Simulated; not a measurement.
**Current across vacuum gaps: Tc(0001) / 4.0 Å vacuum / Tc(0001) and others**

Aim: how fast does the conductance fall with the vacuum gap, starting from Tc(0001) / 4.0 Å vacuum / Tc(0001)?

Main program and level: unnamed code; plane-wave DFT, PBE, PAW files; density and current solved under bias between two reservoirs (Landauer), atoms on ideal sites.

## (1) Starting point

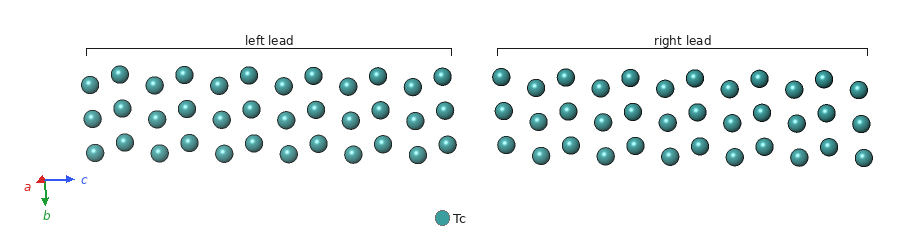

The starting structure, seen from the side, with the c axis across the page (technetium teal). 1×3×1 cells are drawn.

The cell holds 24 atoms: 24 Tc. Cell: a = 2.740 Å, b = 2.740 Å, c = 66.378 Å, α = 90.0°, β = 90.0°, γ = 120.0°. It derives from Tc. Regions: left lead, 12 atoms (12 Tc); right lead, 12 atoms (12 Tc). Vacuum lies along c.

## (2) Gap of 4.0 Å

The density is solved on a 8×8 mesh with one point along the slab's normal, since vacuum closes the cell; the transmission takes a finer 24×24 mesh, because tunnelling weighs small parts of the zone. The current is taken at 300 K, and the energy step of 0.036 eV resolves that Fermi function; the density is filled with the wider smearing of 0.1 eV, which the coarser mesh needs. The outer part of each lead acts as a reservoir.

input.yaml

```yaml
crystal:
  lattice:
    - [2.74, 0.0, 0.0]
    - [-1.37, 2.3729096064, 0.0]
    - [0.0, 0.0, 66.378]
  atoms:
    - { symbol: Tc, position: [0.3333333333, 0.6666666667, 0.1054566272] }
    - { symbol: Tc, position: [0.6666666667, 0.3333333333, 0.1385850734] }
    - { symbol: Tc, position: [0.3333333333, 0.6666666667, 0.1717135195] }
    - { symbol: Tc, position: [0.6666666667, 0.3333333333, 0.2048419657] }
    - { symbol: Tc, position: [0.3333333333, 0.6666666667, 0.2379704119] }
    - { symbol: Tc, position: [0.6666666667, 0.3333333333, 0.2710988581] }
    - { symbol: Tc, position: [0.3333333333, 0.6666666667, 0.3042273042] }
    - { symbol: Tc, position: [0.6666666667, 0.3333333333, 0.3373557504] }
    - { symbol: Tc, position: [0.3333333333, 0.6666666667, 0.3704841966] }
    - { symbol: Tc, position: [0.6666666667, 0.3333333333, 0.4036126427] }
    - { symbol: Tc, position: [0.3333333333, 0.6666666667, 0.4367410889] }
    - { symbol: Tc, position: [0.6666666667, 0.3333333333, 0.4698695351] }
    - { symbol: Tc, position: [0.6666666667, 0.3333333333, 0.5301304649] }
    - { symbol: Tc, position: [0.3333333333, 0.6666666667, 0.5632589111] }
    - { symbol: Tc, position: [0.6666666667, 0.3333333333, 0.5963873573] }
    - { symbol: Tc, position: [0.3333333333, 0.6666666667, 0.6295158034] }
    - { symbol: Tc, position: [0.6666666667, 0.3333333333, 0.6626442496] }
    - { symbol: Tc, position: [0.3333333333, 0.6666666667, 0.6957726958] }
    - { symbol: Tc, position: [0.6666666667, 0.3333333333, 0.7289011419] }
    - { symbol: Tc, position: [0.3333333333, 0.6666666667, 0.7620295881] }
    - { symbol: Tc, position: [0.6666666667, 0.3333333333, 0.7951580343] }
    - { symbol: Tc, position: [0.3333333333, 0.6666666667, 0.8282864805] }
    - { symbol: Tc, position: [0.6666666667, 0.3333333333, 0.8614149266] }
    - { symbol: Tc, position: [0.3333333333, 0.6666666667, 0.8945433728] }
kpoints:
  mp_grid: { grid: [8, 8, 1] }
hamiltonian:
  xc: pbe
scf:
  occupations: { method: fermi_dirac, width: 0.1 }
  max_iter: 80
output:
  current_voltage:
    leads: [[5, 7], [17, 19]]
    bias: [0.4, 0.8]
    kmesh: [24, 24]
    de: 0.036
    electrode_ends: [11, 12]
  write_potential: true
  write_density: true
  volumetric_format: npy
  elf: true
```

Run with:

```sh
> dft run input.yaml --threads 4 --pin off --max-ram 15360MiB --backend cpu --events-out ev --progress --plain --runs-dir out
```

Numbers of over 12 decimals in the logs are rounded to 6 here.

The log of the run:

```text
Engine: dft, aarch64-unknown-linux-gnu
Pseudopotentials: kind: paw
Pseudopotential: Tc, paw, valence charge 15, recommended cutoff 500 eV (normal), Tc.paw
Functional definition: PBE
  parameter kappa = 0.804
  parameter beta = 0.066725
  exchange = pbe_x(kappa = kappa, mu = beta*pi^2/3)
  correlation = pbe_c(beta = beta)
Crystal: 24 atoms, lattice volume = 431.575 Å³
Basis set: ecut = 500 eV, 10635 PW (Γ)
Bands: 216, of which v1, the nominal top of the filled ones, is band 180 counted from 1 (179 counted from 0)
Symmetry: 12 space group operations
Space group: P-6m2 (ITA 187), of the structure as read, at distance tolerance 7.6e-5 Å
k-points: 10 of 64 (time reversal used)
Non-local potential: Tc, projectors of the file, l = 0: 3, l = 1: 3, l = 2: 2, l = 3: 2
PAW form: soft (Blöchl's): semilocal exchange-correlation on the pseudo side does not see the compensation charge
PAW one-centre angular grid: Tc, 590 points (default); XC on 64 Gauss nodes
Initial density: superposition of atomic densities (neutral atoms: chi_scale 0, normalization atom)
Initial wavefunctions: pseudopotential atomic-orbital guess
Functional: x = pbe(κ = 0.804, μ = 0.219515), c = pbe(β = 0.066725)
SCF iter   1: F=—  HF=-129558.110863 eV  |F-HF|=—  |Δ(HF+E_count)|=         —  Δρ=5.95e-2  dr2=3.46e2  ethr=3.10e-3  ⟨swp⟩=6.6  Hψ=8021  notcnv=0  defer=3
preconditioner: auto → LDOS  [metal: Δε(μ)=0.036 eV  Ē_g=4.611 eV  σ=0.100 eV  W_gap=0.09  n_scr=54 (ndim 8)  ℏωp=23.2 eV  f_vac=0.161  D(μ)=20.07/eV (n_scr^D=210)  β→1.0]
SCF iter   2: F=—  HF=-129551.070586 eV  |F-HF|=—  |Δ(HF+E_count)|=    7.04e0  Δρ=3.09e-2  dr2=6.79e1  ethr=3.10e-3  ⟨swp⟩=3.6  Hψ=4925  notcnv=0  defer=28
SCF iter   3: F=—  HF=-129549.791973 eV  |F-HF|=—  |Δ(HF+E_count)|=    1.28e0  Δρ=7.83e-3  dr2=2.57e0  ethr=3.10e-3  ⟨swp⟩=3.1  Hψ=3339  notcnv=0  defer=28
SCF iter   4: F=—  HF=-129549.719604 eV  |F-HF|=—  |Δ(HF+E_count)|=   7.24e-2  Δρ=2.70e-3  dr2=3.35e-1  ethr=7.13e-4  ⟨swp⟩=2.6  Hψ=3452  notcnv=0  defer=19
SCF iter   5: F=—  HF=-129549.706194 eV  |F-HF|=—  |Δ(HF+E_count)|=   1.34e-2  Δρ=8.40e-4  dr2=5.28e-2  ethr=9.30e-5  ⟨swp⟩=2.0  Hψ=2828  notcnv=0  defer=19
SCF iter   6: F=—  HF=-129549.705239 eV  |F-HF|=—  |Δ(HF+E_count)|=   9.55e-4  Δρ=2.40e-4  dr2=1.35e-3  ethr=1.47e-5  ⟨swp⟩=1.9  Hψ=2600  notcnv=0  defer=19
SCF iter   7: F=—  HF=-129549.705011 eV  |F-HF|=—  |Δ(HF+E_count)|=   2.29e-4  Δρ=6.12e-5  dr2=7.41e-5  ethr=3.74e-7  ⟨swp⟩=2.0  Hψ=3143  notcnv=0  defer=19
SCF iter   8: F=—  HF=-129549.707368 eV  |F-HF|=—  |Δ(HF+E_count)|=   2.36e-3  Δρ=2.21e-5  dr2=8.11e-6  ethr=2.06e-8  ⟨swp⟩=2.2  Hψ=3566  notcnv=0  defer=19
SCF iter   9: F=—  HF=-129549.707368 eV  |F-HF|=—  |Δ(HF+E_count)|=   1.58e-7  Δρ=6.54e-6  dr2=4.38e-7  ethr=2.25e-9  ⟨swp⟩=2.1  Hψ=2923  notcnv=0  defer=19
SCF iter  10: F=-129549.707368 eV  HF=-129549.707368 eV  |F-HF|=2.06e-8  |Δ(HF+E_count)|=   2.52e-8  Δρ=1.64e-6  dr2=2.86e-8  ethr=2.78e-11  ⟨swp⟩=8.0  Hψ=6932  notcnv=0
SCF 1 converged in 10 iterations: F = -129549.707368 eV  dr2 = 2.86e-8
  greatest PAW one-centre occupation: 0.990 electrons in one spin orbital (limit 2), on the Tc atom at site 15 (counted from 0), in its partial waves of l = 0
bias +0 V, iteration  1: dr2 2.41e-1 eV, mean Fermi level 16.9231 eV
bias +0 V, iteration  2: dr2 2.27e-3 eV, mean Fermi level 16.9249 eV
bias +0 V, iteration  3: dr2 9.79e-5 eV, mean Fermi level 16.9251 eV
bias +0 V, iteration  4: dr2 4.22e-6 eV, mean Fermi level 16.9251 eV
bias +0 V, iteration  5: dr2 1.44e-7 eV, mean Fermi level 16.9252 eV
bias +0 V, iteration  6: dr2 1.64e-8 eV, mean Fermi level 16.9252 eV
bias +0.4 V, iteration  1: dr2 4.50e2 eV, mean Fermi level 16.9282 eV
bias +0.4 V, iteration  2: dr2 1.48e1 eV, mean Fermi level 16.9239 eV
bias +0.4 V, iteration  3: dr2 4.15e-1 eV, mean Fermi level 16.9268 eV
bias +0.4 V, iteration  4: dr2 1.25e-3 eV, mean Fermi level 16.9271 eV
bias +0.4 V, iteration  5: dr2 1.24e-4 eV, mean Fermi level 16.9271 eV
bias +0.4 V, iteration  6: dr2 3.37e-5 eV, mean Fermi level 16.9270 eV
bias +0.4 V, iteration  7: dr2 3.94e-6 eV, mean Fermi level 16.9270 eV
bias +0.4 V, iteration  8: dr2 2.38e-7 eV, mean Fermi level 16.9271 eV
bias +0.4 V, iteration  9: dr2 9.37e-9 eV, mean Fermi level 16.9271 eV
bias +0.8 V, iteration  1: dr2 1.22e-2 eV, mean Fermi level 16.9284 eV
bias +0.8 V, iteration  2: dr2 2.50e-3 eV, mean Fermi level 16.9292 eV
bias +0.8 V, iteration  3: dr2 2.24e-4 eV, mean Fermi level 16.9293 eV
bias +0.8 V, iteration  4: dr2 3.75e-5 eV, mean Fermi level 16.9293 eV
bias +0.8 V, iteration  5: dr2 1.00e-6 eV, mean Fermi level 16.9293 eV
bias +0.8 V, iteration  6: dr2 3.01e-8 eV, mean Fermi level 16.9293 eV
transmission: 274 of 2623 steps passed
transmission: 532 of 2623 steps passed
[...]
transmission: 2623 of 2623 steps passed
WARN: The output density's exchange-correlation potential varies sharply where the density is thin. Do not read a vacuum level from v_tot or v_xc, or from such a field of the output density. On a cell that repeats whose density bears no net charge and no dipole along the vacuum's axis use v_es (v_loc + v_h of the components); under efield.dipole_correction with no amplitude use v_es + v_field, which holds any externa [...]
SCF converged after 10 iterations
Free energy (F): -129549.707368 eV
Harris-Foulkes:  -129549.707368 eV  (|F-HF|=2.06e-8)
Internal energy: -129548.905473 eV  (E = F + TS)
E sigma→0 (E₀):  -129549.306420 eV
Entropy (-TS):   -0.801895 eV (-33.412 meV/atom)
Fermi energy:    16.917798 eV
--- Per-component energies (eV) ---
  E_band       = -3126.660637
  E_kinetic    = 14963.023161
  E_local      = -581141.330863  (includes V_loc(G=0)·N_el)
  E_nonlocal   = 6865.774246
  E_hartree    = 283073.429678
  E_xc         = -5743.847682
  E_vxc        = -7073.468554  (∫ρ·V_xc dr)
  E_paw        = -78678.325572  (= ΣΔE_a)
  E_vpaw       = -2887.509752  (= ΣTr[D̂ρ^β])
  E_aug_tail   = -0.000711  (compensation charges beyond the density's cutoff)
  E_ewald      = 231112.372270
  E_smearing   = -0.801895  (= −TS)
  E_closure    = 0.000000  (closes the sum)
  Σ components = -129549.707368   (vs F -129549.707368, Δ=0.00e0)
--- Band table (eV; the first three rows and the last of 10) ---
  k-point 0: bands = [... 176 lower, 15.9168, 15.9168, 15.9175, 15.9175, 16.0235, 16.0235, 16.0237, 16.0237, ... 32 higher]
  k-point 1: bands = [... 176 lower, 16.0379, 16.0629, 16.0642, 16.1034, 16.1078, 16.2002, 16.2014, 16.2467, ... 32 higher]
  k-point 2: bands = [... 176 lower, 16.3812, 16.3828, 16.4765, 16.4787, 16.7148, 16.7175, 16.9447, 16.9528, ... 32 higher]
  k-point 9: bands = [... 176 lower, 16.7745, 16.7811, 16.8733, 16.8814, 17.0466, 17.0580, 17.3672, 17.3846, ... 32 higher]
--- Current–voltage curve ---
  leads      : [5, 7] from 7.00 to 31.19 and [17, 19] from 35.19 to 59.38 Å, reservoirs outside 22.39 and 43.98
  electrodes : end at 31.19 and 35.19 Å
  density    : 354 bands, filled at a thermal energy of 1.000e-1 eV; current at 300 K
  bias (V)   current (A)   every other point   every other energy   edges, levels   drop (V)   electrons moved   misfit (meV)   iterations
        +0      0.0000e0            0.0000e0             0.0000e0        0.0000e0     +0.000            0.00e0           42.1   6
      +0.4     5.2290e-6           5.7068e-6            5.2130e-6       1.9436e-7     +0.344           2.83e-3           63.0   9
      +0.8     1.1074e-5           1.0732e-5            1.1102e-5       1.6601e-7     +0.682           7.16e-3           81.7   6
  At 0 V the conductance is 1.5457e-5 S, 2.3773e14 S/m².
```

Wall time 16 min (4 threads of Arm Neoverse V2, shared host); peak memory 4.9 GiB.

This step gave:

```yaml
free_energy: -129549.7074 eV
energy_at_zero_smearing: -129549.3064 eV
fermi_energy: 16.92 eV
conductance_at_0_v: 2.38e14 S/m²
conductance_at_0_v_per_cell: 0.1995 G₀
current_at_0p4_v: 5.23e-6 A
voltage_drop_at_0p4_v: 0.3437 V
current_at_0p8_v: 1.11e-5 A
voltage_drop_at_0p8_v: 0.6822 V
cell_area: 6.502 Å²
i_v_at_the_lowest_positive_bias_per_cell: 0.1687 G₀
```

Cell area 6.502 Å². Table of current through one cell, I by bias:

```
bias (V)  current through one cell, I (μA)
   0.000                                 0
   0.400                              5.23
   0.800                              11.1
```

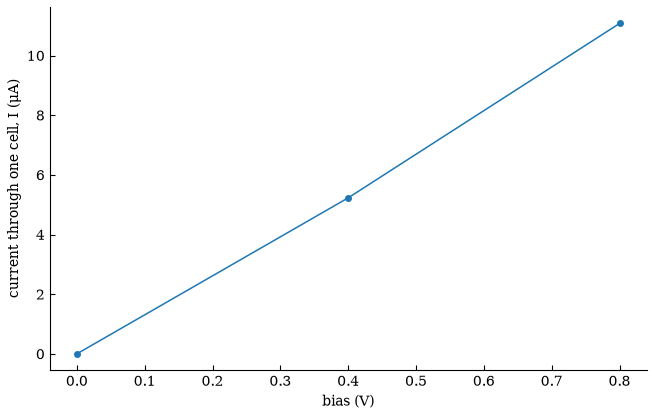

Current through one cell, I against bias.

Curves for up to five of the biases; the window between the two Fermi levels is ±V/2. The transmission per spin, zone mean by energy, zero at the mean Fermi level; read off at these points:

```csv
energy (eV),0 V,0.4 V,0.8 V
-0.684,-,-,0.146
-0.576,-,-,0.139
-0.468,-,0.198,0.166
-0.360,-,0.165,0.170
-0.252,0.215,0.184,0.206
-0.216,0.220,0.193,0.200
-0.144,0.180,0.145,0.192
-0.072,0.215,0.155,0.160
-0.036,0.212,0.164,0.156
0.000,0.189,0.178,0.169
0.036,0.185,0.172,0.163
0.144,0.323,0.181,0.145
0.252,0.304,0.205,0.179
0.360,-,0.244,0.206
0.468,-,0.266,0.256
0.576,-,-,0.219
0.684,-,-,0.233
```

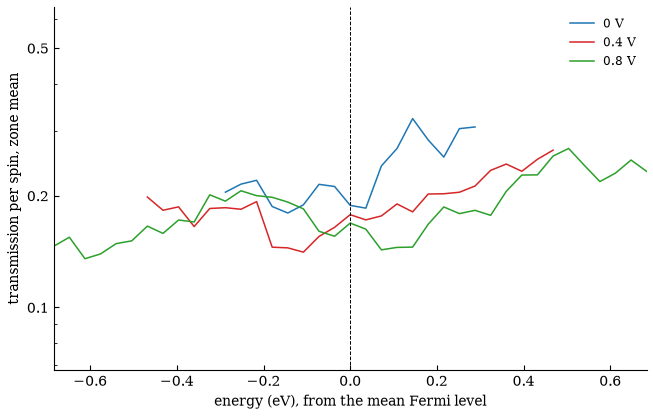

Transmission per spin, zone mean, plotted against energy.

The open channels of the leads at 0 V, zone mean by energy, zero at the Fermi level:

```csv
energy (eV),channels left,channels right
-0.288,1.57,1.57
-0.252,1.50,1.50
-0.216,1.50,1.50
-0.180,1.49,1.49
-0.144,1.51,1.51
-0.108,1.52,1.52
-0.072,1.46,1.46
-0.036,1.45,1.45
0.000,1.42,1.42
0.036,1.44,1.44
0.072,1.44,1.44
0.108,1.44,1.44
0.144,1.53,1.53
0.180,1.49,1.49
0.216,1.39,1.39
0.252,1.43,1.43
0.288,1.45,1.45
```

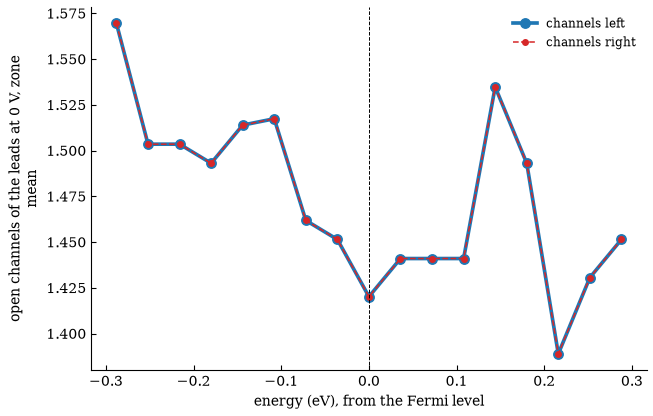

Open channels of the leads at 0 V, zone mean against energy.

Hartree potential energy less that at 0 V, planar mean against z:

```csv
z (Å),0.4 V (eV),0.8 V (eV)
0,0.00233,0.00217
5,0.189,0.378
10,0.202,0.404
15,0.194,0.389
20,0.184,0.368
25,0.168,0.331
30,0.141,0.277
35,-0.127,-0.250
40,-0.166,-0.331
45,-0.175,-0.350
50,-0.189,-0.378
55,-0.197,-0.394
60,-0.199,-0.397
65,-0.0514,-0.105
```

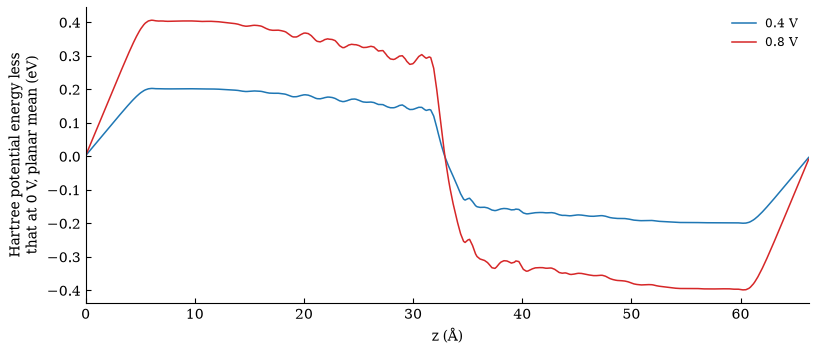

Hartree potential energy less that at 0 V, planar mean, plotted against z.

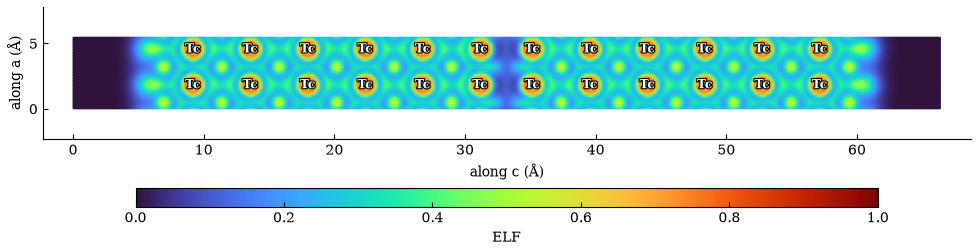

ELF in the ca plane at fractional y = 0.333, with atoms of Tc within 0.2 Å of it. It is the smooth field of the valence electrons, not physical close to the nuclei.

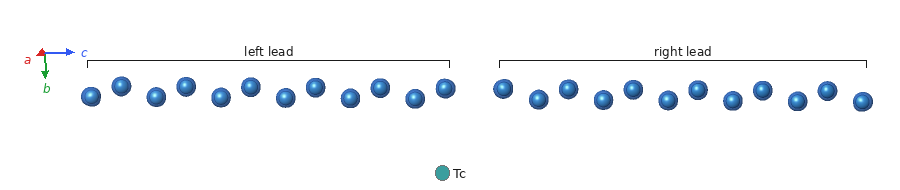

Surface of ELF = 0.69.

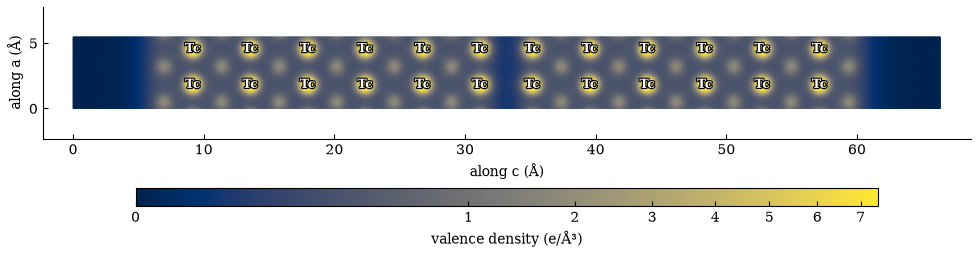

Valence density in the ca plane at fractional y = 0.333, with atoms of Tc within 0.2 Å of it. It is the smooth field of the valence electrons, not physical close to the nuclei. The colour scale is stretched toward low values.

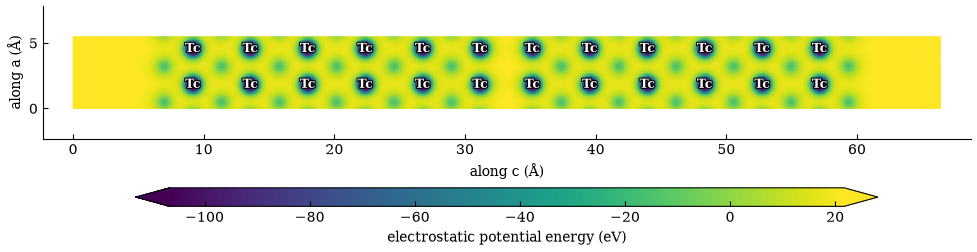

Electrostatic potential energy in the ca plane at fractional y = 0.333, with atoms of Tc within 0.2 Å of it. With pseudopotentials it is smooth inside the atoms' cores, unlike the true potential.

I/V at 0.4 V is 0.1687 G0 per cell.

By hand: at 0.8 V the transmission averages 0.179 per spin between −V/2 and V/2, so I ≈ G0 T V = 7.748×10⁻⁵ S × 0.179 × 0.8 V = 1.1e-5 A, against 1.1e-5 A from the program's sum.

[end of part 1 of 2]

[Logs are printed without paths, hosts, clocks, repeated set-up lines and the standing remarks that a program may print on its own settings, such as how far it seeks lower states.]

[Hosts, paths, dates, database ids (printed as entryN), source tags and the programs' standing remarks are cut or masked in the printed files.]
